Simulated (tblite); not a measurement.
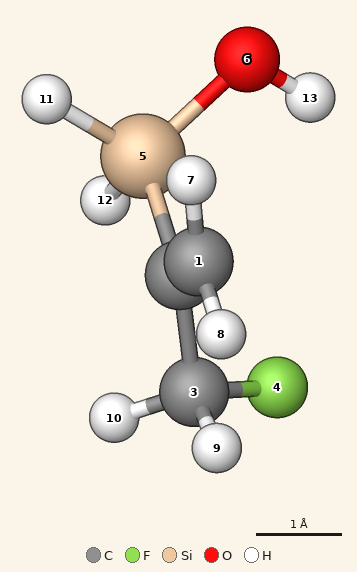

This is the input geometry for a relaxation of C₃H₇FOSi. A ball-and-stick model, seen from a free direction.

Computed with GFN2-xTB geometry optimisation, gas phase in tblite 0.8.0.

```xyz
13

C    -0.5957    1.3282    0.8077
C    -0.3413    0.2861    0.0251
C    -1.4995   -0.6106   -0.2833
F    -1.1854   -1.8441    0.1974
Si    1.3544   -0.0742   -0.6007
O     2.4614   -0.4824    0.6167
H     0.1664    2.0522    1.1069
H    -1.6132    1.4951    1.1626
H    -2.3992   -0.1969    0.2044
H    -1.6123   -0.6652   -1.3866
H     1.8217    1.1981   -1.2144
H     1.2793   -1.1342   -1.6553
H     2.1592   -1.3516    1.0017
```

Predict the outcome.

Answer. After 133 geometry steps the energy has fallen by 39.0 kJ/mol. The largest move after the best rigid fit is that of H11, 1.03 Å. By element the largest moves are H 1.03 Å, O 0.75 Å, F 0.50 Å, C 0.48 Å, Si 0.16 Å. Among the contacts that change: Si5–O6 1.695 → 1.619 Å, C2–Si5 1.843 → 1.902 Å, O6–H13 0.998 → 0.955 Å, Si5–H11 1.488 → 1.454 Å. Bond angles that change, for instance: Si5–O6–H13 106.8° → 121.0°, F4–C3–H9 111.8° → 106.5°, C3–C2–Si5 121.7° → 116.8°. Among other motions, groups turn about C2–Si5 by about 55°, C2–C3 by about 25°.

Step by step:

```tsv
step	E − E(0), kJ/mol
0	0.00
1	-16.13
2	-21.24
3	-23.89
4	-26.12
5	-27.48
6	-28.72
7	-29.59
8	-30.19
9	-30.61
10	-31.00
16	-32.14
23	-32.49
29	-32.80
36	-33.26
42	-33.54
49	-33.87
55	-34.09
62	-34.50
68	-35.08
75	-35.62
81	-36.88
88	-37.58
94	-37.98
101	-38.36
107	-38.57
114	-38.67
120	-38.86
127	-38.99
133	-39.04
```

The structure at the end:

```xyz
13

C    -0.7561    1.6057    0.4455
C    -0.3446    0.4102    0.0521
C    -1.3185   -0.7294    0.0096
F    -0.7027   -1.9299    0.3128
Si    1.4299    0.0427   -0.5255
O     2.1277   -1.1060    0.3779
H    -0.0909    2.4513    0.4526
H    -1.7697    1.7966    0.7680
H    -2.1394   -0.6122    0.7243
H    -1.7247   -0.8500   -1.0023
H     2.2779    1.2012   -0.2954
H     1.3444   -0.3679   -1.9316
H     1.6625   -1.9119    0.5942
```

The end point in the same view:

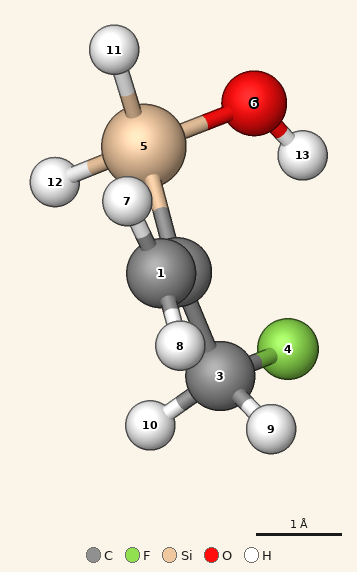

Run time: the GFN2-xTB geometry optimisation behind this (13 atoms in its input) took 0.68 s of wall time on one thread of Arm Neoverse V1, with a peak memory of 0.18 GiB. The host was shared with other jobs.
